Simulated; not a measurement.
# CH₇NSi···NH₃: what the fields show

| atom | x (Å) | y (Å) | z (Å) |
| --- | --- | --- | --- |
| Si | -0.5281 | 0.3584 | -1.1124 |
| N | -1.1317 | -2.1782 | 0.6129 |
| H | -0.2803 | 1.4762 | -2.1147 |
| H | -2.0182 | 0.2082 | -0.9425 |
| H | 0.1190 | -0.8831 | -1.6758 |
| H | -0.5981 | -1.3802 | 0.9785 |
| N | 0.1630 | 0.7486 | 0.4853 |
| C | 1.5436 | 1.1193 | 0.6171 |
| H | -2.0357 | -1.8106 | 0.2897 |
| H | -0.6283 | -2.4988 | -0.2244 |
| H | -0.4727 | 1.2284 | 1.1330 |
| H | 1.7661 | 2.1958 | 0.3994 |
| H | 1.9370 | 0.8987 | 1.6388 |
| H | 2.1643 | 0.5172 | -0.0849 |

Not at a stationary point (largest force 1.1 eV/Å).

Method: RKS LDA/def2-SVP.

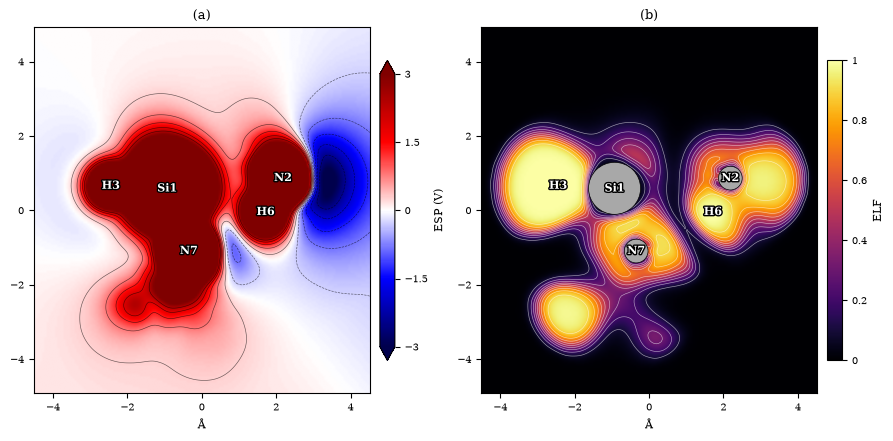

Figure 1. (a) electrostatic potential; (b) ELF on the plane of atoms H3, Si1 and N7. Grey discs cover the atomic cores in the ELF map.

> What does the map show?

The plane passes through Si, N and H nuclei. Si1···H6 (2.72 Å): the ELF dips to about 0.05 between them. Si–N (1.78 Å): the ELF peaks at about 0.90 between the atoms; a polar covalent bond. N–H (1.03 Å): the ELF climbs to about 1 towards the hydrogen, as it does in any bond to H; a covalent bond by its length. Si–H (1.52 Å): the ELF climbs to about 1 towards the hydrogen. The ELF also peaks beside N2, away from the bonds: lone-pair regions. Outside the dense part of the complex the potential is most negative (−3.3 V) near N2.

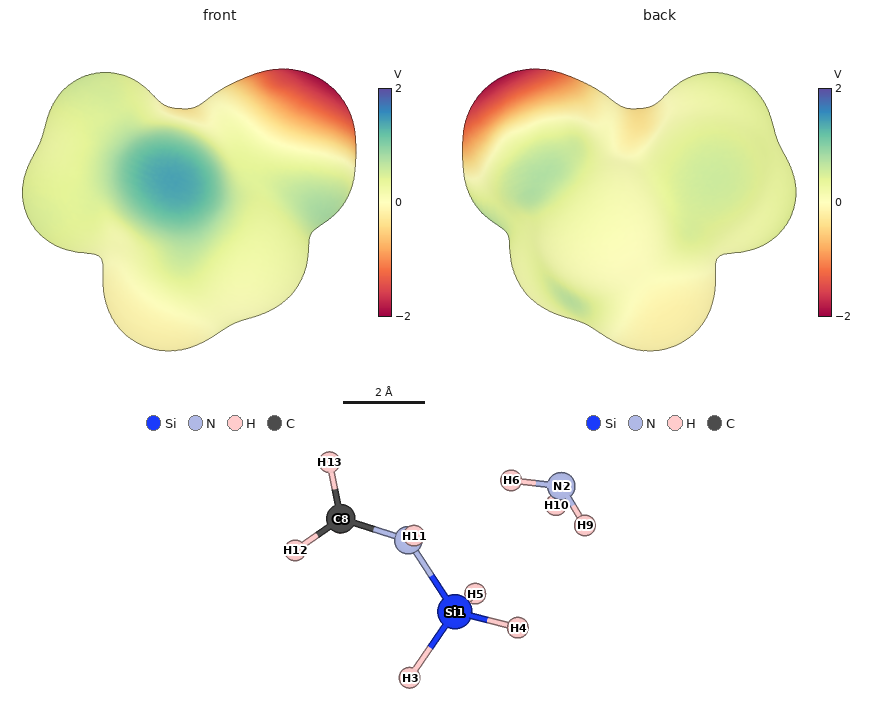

Figure 2. The molecular electrostatic potential painted on the density surface at 0.001 e/bohr³, seen from the front and from behind; the colour scale runs from red (negative) to blue (positive). The bare structure is drawn below in the same view.

> Which sites attract a positive test charge, and which a negative one?

A positive charge is drawn to the negative regions and a negative charge to the positive ones. The most negative region (about −1.9 V, or −44 kcal/mol for a unit charge) lies over N2, the most positive (about +1.4 V, or +32 kcal/mol for a unit charge) over H11. N2 is a likely acceptor of a hydrogen bond.

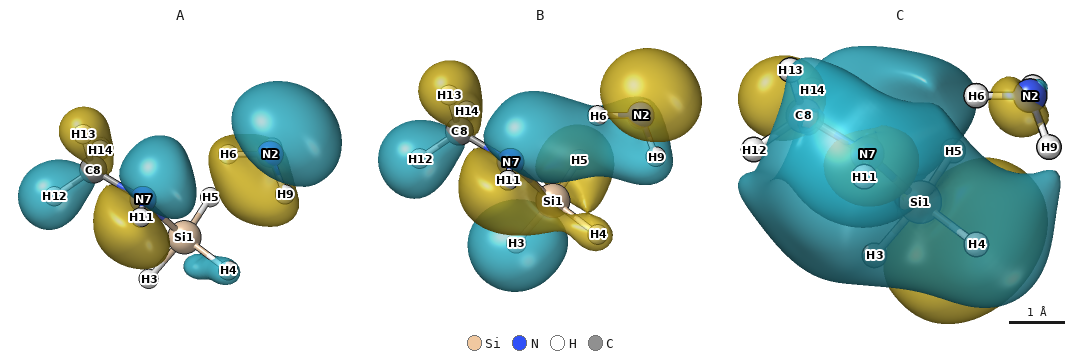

Figure 3. Three frontier orbitals at ±0.06 Å⁻³ᐟ² (yellow and cyan are the two phases), in no order.

> Which picture is the HOMO−1, the HOMO and the LUMO?

B is the HOMO−1 (−5.62 eV). Its weight (Hirshfeld) is mainly on N7 (about 35 %), N2 (about 25 %) and H3 (about 5 %). A is the HOMO (−5.24 eV). Its weight (Hirshfeld) is mainly on N2 (about 55 %) and N7 (about 20 %); largely a combination of lone pairs on N2 and N7. C is the LUMO (−0.46 eV). It lies mainly on Si1 (about 40 %), N7 (about 10 %), H11 (about 10 %), H4 (about 10 %) and C8 (about 5 %).

> What is the HOMO–LUMO gap?

4.78 eV between the orbital energies.

The LDA/def2-SVP relaxation behind this (14 atoms in its input) took 13 s of wall time on 2 threads of Intel Xeon 6975P-C (Granite Rapids), with a peak memory of 0.16 GiB. Launch command: `dft run input.yaml --threads 2 --pin off --max-ram 3072MiB --backend cpu --events-out ev --progress --plain --runs-dir out`. The host was shared, and the program was a development build.
